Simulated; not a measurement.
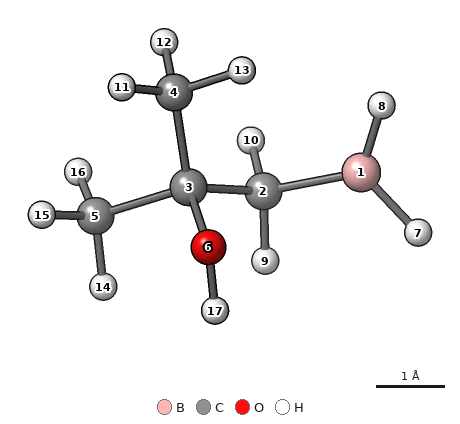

This is the input geometry for a relaxation of C4H11BO. Style: ball-and-stick. Shown at a tilt.

The run prepares the start of a later molecular dynamics calculation, from a guessed geometry.

Theory: UKS PBE-D4/STO-3G.

Input
```yaml
crystal:
  periodic: [false, false, false]
  atoms:
    - { symbol: B, position_ang: [-1.7006, 0.3131, 1.4214] }
    - { symbol: C, position_ang: [-1.0795, 0.4461, -0.0396] }
    - { symbol: C, position_ang: [0.3912, 0.0449, -0.0772] }
    - { symbol: C, position_ang: [0.6635, -1.4481, 0.2284] }
    - { symbol: C, position_ang: [1.0106, 0.3289, -1.4771] }
    - { symbol: O, position_ang: [1.1488, 0.7818, 0.9035] }
    - { symbol: H, position_ang: [-2.1646, 1.3309, 1.9212] }
    - { symbol: H, position_ang: [-1.8259, -0.6672, 1.946] }
    - { symbol: H, position_ang: [-1.1787, 1.5168, -0.3428] }
    - { symbol: H, position_ang: [-1.655, -0.1913, -0.7119] }
    - { symbol: H, position_ang: [1.6474, -1.7536, 0.168] }
    - { symbol: H, position_ang: [0.0156, -2.0614, -0.4658] }
    - { symbol: H, position_ang: [0.21, -1.671, 1.2487] }
    - { symbol: H, position_ang: [0.881, 1.426, -1.6907] }
    - { symbol: H, position_ang: [2.0876, 0.0618, -1.4851] }
    - { symbol: H, position_ang: [0.4863, -0.2204, -2.22] }
    - { symbol: H, position_ang: [1.0434, 1.7623, 0.7132] }
magnetization:
  spin_polarized: true
basis:
  gaussian: { orbitals: STO-3G }
hamiltonian:
  xc: pbe
  dispersion: d4
relax:
  f_tol: 0.02
  max_steps: 40
```

Run as
```bash
dft run input.yaml --threads 1 --pin off --max-ram 2048MiB --backend cpu --events-out ev --progress --plain --runs-dir out
```

**What does the optimiser find from here?**

The atom that moves furthest after the best rigid fit is H7 (1.17 Å). By element the largest moves are H 1.17 Å, O 0.78 Å, B 0.73 Å, C 0.41 Å. Some distances before and after: B1–O6 2.934 → 1.672 Å, C3–O6 1.442 → 1.564 Å, C4–H11 1.032 → 1.107 Å, B1–H8 1.119 → 1.181 Å. New bonds form, among them: B1–O6 (2.93 → 1.67 Å). Among the angles between lasting bonds that change: B1–C2–C3 112.1° → 89.7°, C2–C3–O6 110.8° → 94.1°, B1–C2–H9 107.1° → 117.0°. Among other motions, torsion angles change about C2–C3 by about 50°, C3–O6 by about 45°. Over 16 accepted moves (17 points after the start) the energy falls by 236.1 kJ/mol. Largest force component: 5.8 eV/Å at the start, 0.015 eV/Å at the end. The line search rejected the trial step at point 7 of the run, counted from 0.

Step by step:

| step | E − E(0), kJ/mol | largest force component, eV/Å | note |
| --- | --- | --- | --- |
| 0 | 0.00 | 5.8392 |  |
| 1 | -55.71 | 1.1688 |  |
| 2 | -62.87 | 0.7092 |  |
| 3 | -69.53 | 0.3411 |  |
| 4 | -92.93 | 1.3534 |  |
| 5 | -146.98 | 2.1554 |  |
| 6 | -207.76 | 1.6141 |  |
| 7 | -202.81 | 3.2611 | rejected |
| 8 | -224.90 | 0.2921 |  |
| 9 | -229.68 | 0.2497 |  |
| 10 | -233.35 | 0.2378 |  |
| 11 | -234.74 | 0.2075 |  |
| 12 | -235.69 | 0.0906 |  |
| 13 | -235.93 | 0.0843 |  |
| 14 | -236.03 | 0.0218 |  |
| 15 | -236.06 | 0.0168 |  |
| 16 | -236.08 | 0.0282 |  |
| 17 | -236.09 | 0.0154 |  |

The structure at the end:

```xyz
17

B    -1.1572    0.8035    1.3642
C    -1.3429    0.1372   -0.1169
C     0.1940   -0.1538   -0.1688
C     0.6011   -1.6450    0.0041
C     1.0119    0.5654   -1.2791
O     0.4834    0.5216    1.2123
H    -1.2963    1.9733    1.4638
H    -1.5121    0.1669    2.2939
H    -1.6504    0.8135   -0.9360
H    -1.9334   -0.7942   -0.1840
H     1.6913   -1.7461    0.1638
H     0.3195   -2.2021   -0.9094
H     0.0636   -2.0814    0.8661
H     0.7388    1.6374   -1.3339
H     2.1012    0.4683   -1.1048
H     0.7714    0.1013   -2.2543
H     0.8971    1.4337    0.9591
```

After the run, drawn alike:

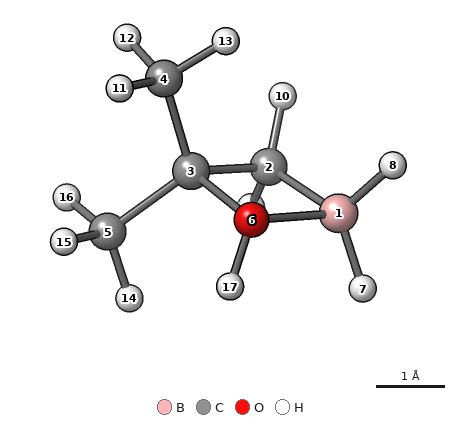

Limits of the set-up: STO-3G is a minimal basis, so the numbers are rough.

The PBE-D4/STO-3G relaxation behind this (17 atoms in its input) needed 1.8 min of wall time on one thread of Arm Neoverse V1, with a peak memory of 0.16 GiB. The host was shared, and the program was a development build.
